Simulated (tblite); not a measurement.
**Run report: C3H10OSi2, geometry relaxation**

The run: geometry relaxation of C3H10OSi2. Method and program: GFN2-xTB geometry optimisation, gas phase (tblite 0.8.0).

It belongs to a series of runs on one base structure; here: constitutional isomer.

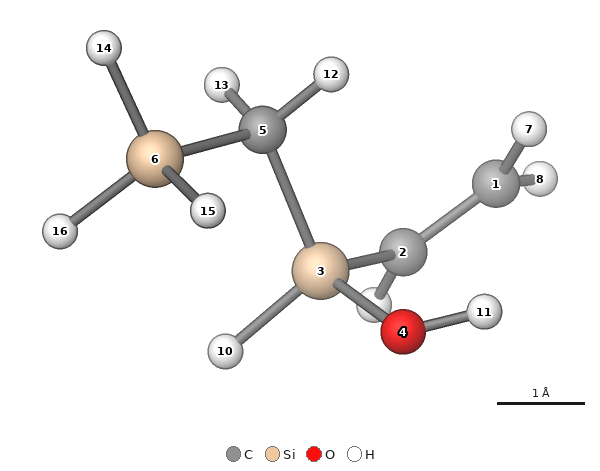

Figure 1. The structure as given in the input (ball-and-stick view, seen at a tilt; atoms are numbered from 1 in the order of the input).

Input file
```
{"job": {"kind": "relax", "xc": "GFN2-xTB", "basis": "xTB"}, "charge": 0, "multiplicity": 1}
C      2.763200    -0.031900     0.291100
C      1.883600    -0.631700    -0.539600
Si     0.068300    -0.763400    -0.290400
O     -0.230900    -1.695500     1.036100
C     -0.670200     0.935000    -0.149000
Si    -2.502400     0.750500    -0.287300
H      2.448000     0.475500     1.201700
H      3.822400    -0.012400     0.062900
H      2.249100    -1.125500    -1.431500
H     -0.473800    -1.468100    -1.476500
H      0.416800    -1.631900     1.759700
H     -0.389800     1.404000     0.792200
H     -0.302300     1.580900    -0.951000
H     -3.115800     2.097600    -0.231300
H     -3.068700    -0.020500     0.845300
H     -2.905200     0.146400    -1.566600
```

The first line tells a small driver script what to run in tblite; the rest is the geometry in Å.

Launched with:
```bash
OMP_NUM_THREADS=1 python <driver script> task.json out
```

Log
```
step      E/eV     max force
  0    -517.80306    2.202
  1    -517.87968    1.572
  2    -517.90985    0.450
  3    -517.92273    0.386
  4    -517.94728    0.361
  5    -517.96338    0.310
  6    -517.97936    0.242
  7    -517.98640    0.152
  8    -517.99112    0.177
  9    -517.99579    0.232
 10    -518.00029    0.185
 11    -518.00304    0.093
 12    -518.00460    0.091
 13    -518.00601    0.116
 14    -518.00776    0.141
 15    -518.00944    0.102
 16    -518.01057    0.075
 17    -518.01129    0.071
 18    -518.01203    0.095
 19    -518.01291    0.087
 20    -518.01387    0.082
 21    -518.01495    0.095
 22    -518.01638    0.124
 23    -518.01841    0.189
 24    -518.02083    0.185
 25    -518.02278    0.098
 26    -518.02368    0.064
 27    -518.02411    0.048
 28    -518.02451    0.075
 29    -518.02493    0.072
 30    -518.02530    0.056
 31    -518.02567    0.040
 32    -518.02594    0.048
 33    -518.02644    0.062
 34    -518.02691    0.062
 35    -518.02744    0.057
 36    -518.02801    0.052
 37    -518.02865    0.058
 38    -518.02916    0.041
 39    -518.02946    0.039
 40    -518.02971    0.062
 41    -518.02998    0.058
 42    -518.03034    0.070
 43    -518.03078    0.051
 44    -518.03133    0.051
 45    -518.03171    0.068
 46    -518.03234    0.094
 47    -518.03279    0.078
 48    -518.03314    0.039
 49    -518.03335    0.032
 50    -518.03354    0.031
 51    -518.03366    0.021
 52    -518.03373    0.049
 53    -518.03379    0.023
 54    -518.03387    0.022
 55    -518.03395    0.020
 56    -518.03400    0.020
 57    -518.03405    0.016
 58    -518.03411    0.020
 59    -518.03419    0.023
 60    -518.03425    0.019
 61    -518.03430    0.017
 62    -518.03436    0.021
 63    -518.03445    0.026
 64    -518.03461    0.035
 65    -518.03486    0.041
 66    -518.03518    0.047
 67    -518.03550    0.047
 68    -518.03581    0.039
 69    -518.03608    0.039
 70    -518.03632    0.045
 71    -518.03655    0.045
 72    -518.03680    0.037
 73    -518.03707    0.049
 74    -518.03739    0.053
 75    -518.03790    0.084
 76    -518.03852    0.073
 77    -518.03890    0.052
 78    -518.03911    0.035
 79    -518.03932    0.040
 80    -518.03959    0.041
 81    -518.03987    0.031
 82    -518.04014    0.035
 83    -518.04025    0.037
 84    -518.04033    0.024
 85    -518.04043    0.021
 86    -518.04065    0.026
 87    -518.04087    0.030
 88    -518.04108    0.026
 89    -518.04123    0.024
 90    -518.04135    0.038
 91    -518.04145    0.038
 92    -518.04159    0.075
 93    -518.04175    0.032
 94    -518.04197    0.030
 95    -518.04217    0.025
 96    -518.04223    0.022
 97    -518.04258    0.040
 98    -518.04283    0.063
 99    -518.04309    0.058
100    -518.04322    0.030
101    -518.04333    0.025
102    -518.04346    0.034
103    -518.04367    0.043
104    -518.04391    0.059
105    -518.04409    0.037
106    -518.04421    0.025
107    -518.04432    0.026
108    -518.04448    0.050
109    -518.04465    0.052
110    -518.04487    0.035
111    -518.04511    0.042
112    -518.04531    0.061
113    -518.04553    0.053
114    -518.04584    0.037
115    -518.04615    0.036
116    -518.04640    0.050
117    -518.04668    0.073
118    -518.04705    0.068
119    -518.04754    0.073
120    -518.04818    0.072
121    -518.04882    0.078
122    -518.04939    0.122
123    -518.04976    0.110
124    -518.05041    0.056
125    -518.05110    0.031
126    -518.05187    0.098
127    -518.05223    0.057
128    -518.05246    0.044
129    -518.05259    0.103
130    -518.05274    0.044
131    -518.05295    0.031
132    -518.05317    0.067
133    -518.05323    0.091
134    -518.05349    0.038
135    -518.05360    0.036
136    -518.05382    0.047
137    -518.05395    0.037
138    -518.05414    0.043
139    -518.05435    0.043
140    -518.05457    0.048
141    -518.05489    0.063
142    -518.05529    0.054
143    -518.05570    0.059
144    -518.05603    0.064
145    -518.05632    0.047
146    -518.05666    0.078
147    -518.05703    0.056
148    -518.05804    0.100
149    -518.05852    0.124
150    -518.05929    0.119
151    -518.06024    0.070
152    -518.06156    0.059
153    -518.06247    0.055
154    -518.06320    0.071
155    -518.06359    0.094
156    -518.06263    0.301
157    -518.06447    0.098
158    -518.06483    0.043
159    -518.06543    0.049
160    -518.06573    0.081
161    -518.06605    0.065
162    -518.06643    0.059
163    -518.06674    0.037
164    -518.06712    0.040
165    -518.06752    0.044
166    -518.06781    0.038
167    -518.06793    0.045
168    -518.06805    0.022
169    -518.06816    0.033
170    -518.06829    0.029
171    -518.06842    0.027
172    -518.06853    0.024
173    -518.06862    0.029
174    -518.06872    0.024
175    -518.06882    0.021
176    -518.06891    0.020
177    -518.06899    0.019
178    -518.06905    0.014
179    -518.06909    0.015
180    -518.06912    0.014
181    -518.06914    0.022
182    -518.06917    0.021
183    -518.06924    0.019
184    -518.06931    0.022
185    -518.06938    0.024
186    -518.06943    0.022
187    -518.06947    0.019
188    -518.06955    0.018
189    -518.06967    0.023
190    -518.06987    0.041
191    -518.07017    0.057
192    -518.07057    0.060
193    -518.07106    0.055
194    -518.07154    0.051
195    -518.07189    0.059
196    -518.07170    0.089
197    -518.07231    0.046
198    -518.07247    0.077
199    -518.07268    0.051
200    -518.07289    0.025
201    -518.07299    0.029
202    -518.07319    0.035
203    -518.07335    0.047
204    -518.07352    0.055
205    -518.07371    0.039
206    -518.07390    0.031
207    -518.07416    0.030
208    -518.07426    0.023
209    -518.07431    0.018
210    -518.07433    0.017
211    -518.07436    0.018
212    -518.07439    0.015
213    -518.07442    0.011
214    -518.07445    0.011
215    -518.07447    0.009
```

Trajectory as extended XYZ (Å, eV, eV/Å), 7 of the 216 frames kept, from step=0 to step=215
```
16
Properties=species:S:1:pos:R:3:forces:R:3 step=0 energy=-517.80306
C     2.7632   -0.0319    0.2911   -0.8050  -0.5680  -0.9340
C     1.8836   -0.6317   -0.5396    1.9790   0.5850   0.7680
Si    0.0683   -0.7634   -0.2904   -0.5540  -1.0790  -0.0040
O    -0.2309   -1.6955    1.0361    0.5360   0.3130   0.2670
C    -0.6702    0.9350   -0.1490    0.4970   0.6430  -0.0090
Si   -2.5024    0.7505   -0.2873   -1.6060   0.2650   0.2030
H     2.4480    0.4755    1.2017    0.0980  -0.1940  -0.3370
H     3.8224   -0.0124    0.0629   -0.1440   0.0400   0.1580
H     2.2491   -1.1255   -1.4315    0.2940   0.1550   0.0860
H    -0.4738   -1.4681   -1.4765    0.0260  -0.0050   0.3900
H     0.4168   -1.6319    1.7597   -0.6170  -0.1310  -0.5640
H    -0.3898    1.4040    0.7922   -0.0200   0.0710  -0.0080
H    -0.3023    1.5809   -0.9510    0.0030  -0.0740   0.1510
H    -3.1158    2.0976   -0.2313    0.0520  -0.1390  -0.0140
H    -3.0687   -0.0205    0.8453    0.1730   0.1110  -0.2800
H    -2.9052    0.1464   -1.5666    0.0890   0.0070   0.1280
16
Properties=species:S:1:pos:R:3:forces:R:3 step=36 energy=-518.02801
C     2.8220   -0.0182    0.2784   -0.0130   0.0280  -0.0180
C     2.0051   -0.6172   -0.5741    0.0280  -0.0240   0.0200
Si    0.1377   -0.8427   -0.3383    0.0430  -0.0110   0.0180
O    -0.1666   -1.7755    0.9657   -0.0210  -0.0220   0.0330
C    -0.7102    0.8529   -0.1921    0.0030   0.0440   0.0070
Si   -2.6073    0.8274   -0.2518   -0.0020  -0.0050  -0.0230
H     2.4698    0.4235    1.1986   -0.0210   0.0010  -0.0080
H     3.8841    0.0764    0.1033   -0.0100  -0.0220   0.0080
H     2.4417   -1.0383   -1.4716   -0.0120   0.0410  -0.0170
H    -0.4134   -1.6651   -1.4064   -0.0180  -0.0360  -0.0320
H     0.1972   -1.5693    1.8224   -0.0210   0.0040  -0.0070
H    -0.4014    1.3335    0.7369    0.0200  -0.0010   0.0450
H    -0.3460    1.5020   -0.9869   -0.0080   0.0080  -0.0510
H    -3.0980    2.2094   -0.1605   -0.0040  -0.0060   0.0190
H    -3.1596    0.0545    0.8628    0.0250   0.0100   0.0000
H    -3.0626    0.2558   -1.5209    0.0100  -0.0080   0.0030
16
Properties=species:S:1:pos:R:3:forces:R:3 step=72 energy=-518.03680
C     2.8119   -0.0308    0.3276   -0.0190   0.0300  -0.0050
C     2.0159   -0.5961   -0.5666    0.0150   0.0030  -0.0050
Si    0.1505   -0.8669   -0.3714    0.0200   0.0090   0.0040
O    -0.2167   -1.7710    0.9358   -0.0020  -0.0130  -0.0300
C    -0.6802    0.8445   -0.2855   -0.0070  -0.0040   0.0050
Si   -2.5755    0.8161   -0.2055   -0.0020  -0.0020   0.0040
H     2.4429    0.3211    1.2788   -0.0010  -0.0080   0.0180
H     3.8684    0.1220    0.1586   -0.0180  -0.0290   0.0140
H     2.4635   -0.9127   -1.5001   -0.0040  -0.0110  -0.0210
H    -0.3622   -1.7136   -1.4424    0.0010  -0.0120   0.0090
H    -0.0354   -1.4760    1.8233    0.0120   0.0130   0.0090
H    -0.3034    1.3730    0.5927    0.0070   0.0220  -0.0240
H    -0.3647    1.4334   -1.1462   -0.0220   0.0130   0.0140
H    -3.0843    2.1851   -0.0482    0.0180   0.0050   0.0020
H    -3.0088    0.0296    0.9522   -0.0150  -0.0020  -0.0070
H    -3.1296    0.2512   -1.4374    0.0160  -0.0140   0.0120
16
Properties=species:S:1:pos:R:3:forces:R:3 step=108 energy=-518.04448
C     2.7928   -0.1317    0.4480   -0.0030  -0.0130  -0.0160
C     2.0395   -0.5412   -0.5614    0.0240   0.0270   0.0350
Si    0.1709   -0.8222   -0.4601   -0.0040   0.0050   0.0070
O    -0.2197   -1.6896    0.8649   -0.0070  -0.0010   0.0150
C    -0.6991    0.8725   -0.4452   -0.0130  -0.0080   0.0040
Si   -2.5675    0.7932   -0.1207    0.0090   0.0090  -0.0020
H     2.3756    0.0796    1.4212    0.0100  -0.0130   0.0000
H     3.8603    0.0106    0.3632   -0.0110   0.0110   0.0000
H     2.5278   -0.7267   -1.5090   -0.0030  -0.0030  -0.0230
H    -0.2915   -1.7120   -1.5190    0.0010  -0.0030   0.0060
H    -0.0621   -1.3529    1.7427   -0.0030  -0.0180  -0.0190
H    -0.2338    1.5012    0.3164   -0.0050   0.0100   0.0070
H    -0.5207    1.3800   -1.3920   -0.0050  -0.0050  -0.0140
H    -3.0961    2.1548    0.0326    0.0090   0.0050  -0.0100
H    -2.8337    0.0594    1.1180   -0.0080   0.0000   0.0270
H    -3.2501    0.1340   -1.2339    0.0080  -0.0040  -0.0170
16
Properties=species:S:1:pos:R:3:forces:R:3 step=143 energy=-518.05570
C     2.8028   -0.3055    0.5748    0.0000   0.0080  -0.0090
C     2.0324   -0.3645   -0.5005    0.0010  -0.0160   0.0060
Si    0.1941   -0.8048   -0.5002    0.0070   0.0140   0.0150
O    -0.2208   -1.6847    0.8065   -0.0040   0.0370   0.0460
C    -0.7478    0.8488   -0.6287   -0.0210  -0.0280   0.0000
Si   -2.5521    0.8204   -0.0461   -0.0230   0.0170  -0.0170
H     2.4272   -0.5419    1.5581   -0.0110  -0.0220   0.0100
H     3.8446   -0.0237    0.5374    0.0100  -0.0050  -0.0160
H     2.4774   -0.1116   -1.4543    0.0140   0.0070  -0.0120
H    -0.1618   -1.7401   -1.5606    0.0140  -0.0180  -0.0140
H    -0.0841   -1.3643    1.6942   -0.0110  -0.0030  -0.0420
H    -0.2061    1.6168   -0.0752   -0.0080   0.0200   0.0350
H    -0.7285    1.1715   -1.6685    0.0120   0.0150  -0.0270
H    -3.1048    2.1795   -0.1231    0.0060  -0.0080  -0.0010
H    -2.6321    0.3783    1.3489   -0.0010  -0.0080   0.0130
H    -3.3479   -0.0652   -0.8971    0.0140  -0.0100   0.0130
16
Properties=species:S:1:pos:R:3:forces:R:3 step=179 energy=-518.06909
C     2.8958   -0.5537    0.5209    0.0140  -0.0020   0.0050
C     2.0465   -0.2215   -0.4384   -0.0060   0.0030  -0.0130
Si    0.2196   -0.6993   -0.4689   -0.0020  -0.0030  -0.0030
O    -0.1994   -1.5599    0.8498   -0.0010   0.0040   0.0000
C    -0.7921    0.9071   -0.6421    0.0020   0.0040   0.0030
Si   -2.5954    0.7868   -0.0668    0.0050  -0.0020   0.0030
H     2.5860   -1.1489    1.3653   -0.0040  -0.0050   0.0060
H     3.9355   -0.2618    0.5122    0.0060  -0.0010   0.0020
H     2.4214    0.3700   -1.2646    0.0000   0.0050  -0.0040
H    -0.0755   -1.6667   -1.5221   -0.0010  -0.0030   0.0050
H    -0.1686   -1.1796    1.7228    0.0020   0.0010   0.0060
H    -0.3026    1.7132   -0.0924    0.0000   0.0040  -0.0010
H    -0.7743    1.2128   -1.6877    0.0000  -0.0040   0.0040
H    -3.3088    2.0146   -0.4366   -0.0050   0.0070  -0.0030
H    -2.6397    0.6599    1.3952   -0.0010  -0.0110  -0.0020
H    -3.2560   -0.3639   -0.6808   -0.0070   0.0020  -0.0050
16
Properties=species:S:1:pos:R:3:forces:R:3 step=215 energy=-518.07447
C     2.9517   -0.5624    0.4163   -0.0040   0.0000   0.0040
C     2.0357   -0.2574   -0.4898    0.0010   0.0040   0.0000
Si    0.2004   -0.6862   -0.3552    0.0030   0.0000  -0.0010
O    -0.1362   -1.4881    1.0231    0.0030   0.0050  -0.0030
C    -0.7893    0.9354   -0.4959    0.0000  -0.0070   0.0030
Si   -2.6532    0.7577   -0.1922   -0.0010  -0.0090  -0.0020
H     2.6961   -1.1000    1.3162   -0.0010  -0.0010  -0.0080
H     3.9948   -0.3037    0.3085   -0.0020   0.0000  -0.0010
H     2.3582    0.2764   -1.3758   -0.0040  -0.0020   0.0080
H    -0.1939   -1.6810   -1.3483    0.0000  -0.0020   0.0010
H    -0.0228   -1.0790    1.8763    0.0020   0.0000   0.0040
H    -0.3869    1.6725    0.2017    0.0030   0.0060   0.0020
H    -0.6327    1.3538   -1.4893   -0.0020  -0.0010  -0.0050
H    -3.3050    2.0567   -0.4024    0.0030  -0.0010   0.0030
H    -2.9019    0.3366    1.1900    0.0020   0.0020  -0.0050
H    -3.2226   -0.2223   -1.1175   -0.0030   0.0050   0.0000
```

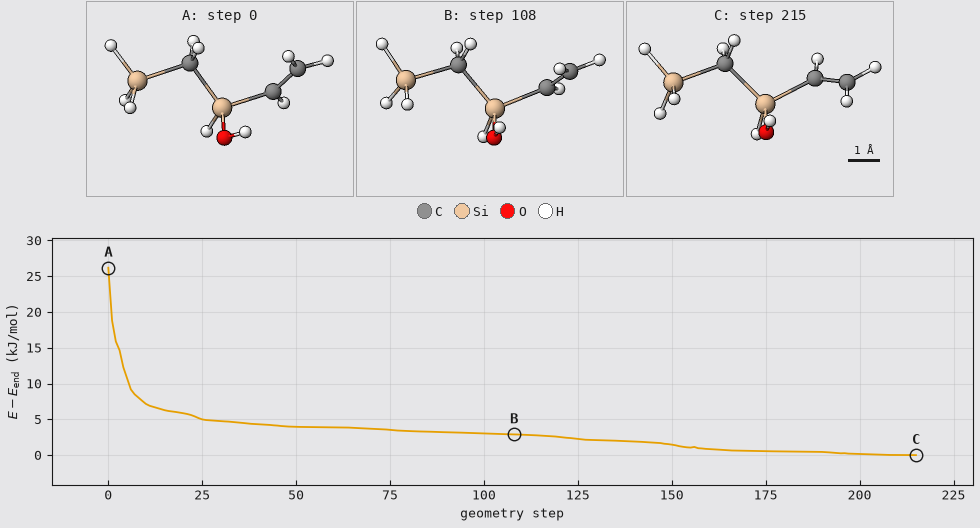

Figure 2. Frames of the relaxation (ball-and-stick view, seen at a tilt) above the curves, on which the letters mark them (steps are counted from 0).

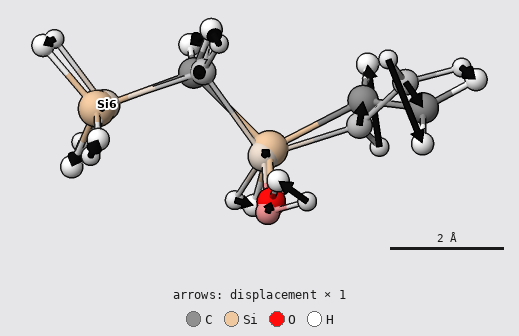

Figure 3. Start (faint) and end (solid) with the displacements as black arrows, at true length (ball-and-stick view, seen at a tilt). The two geometries are laid on each other by the best rigid fit. Over 215 geometry steps the energy falls by 26.2 kJ/mol. Largest force component: 2 eV/Å at the start, 0.009 eV/Å at the end. H7 moves most after the best rigid fit: 1.62 Å. By element the largest moves are H 1.62 Å, C 0.56 Å, O 0.21 Å, Si 0.20 Å. Among the contacts that change: C2–Si3 1.837 → 1.890 Å, C5–Si6 1.847 → 1.897 Å, Si3–C5 1.857 → 1.905 Å, C1–C2 1.350 → 1.324 Å. Among the angles that change: Si3–C5–Si6 107.3° → 114.8°, O4–Si3–H10 108.0° → 100.6°, Si3–O4–H11 116.1° → 121.4°. (Atoms are counted from 1 in the order of the input.)

Results in brief

| quantity | value |
| --- | --- |
| outcome | converged |
| total energy | −518.0745 eV |
| hardware | 1 CPU thread, shared host |
| wall time | 2.5 s |
| peak memory | 0.18 GiB |

Hardware used: one thread of Arm Neoverse N1. The machine was shared with other jobs.
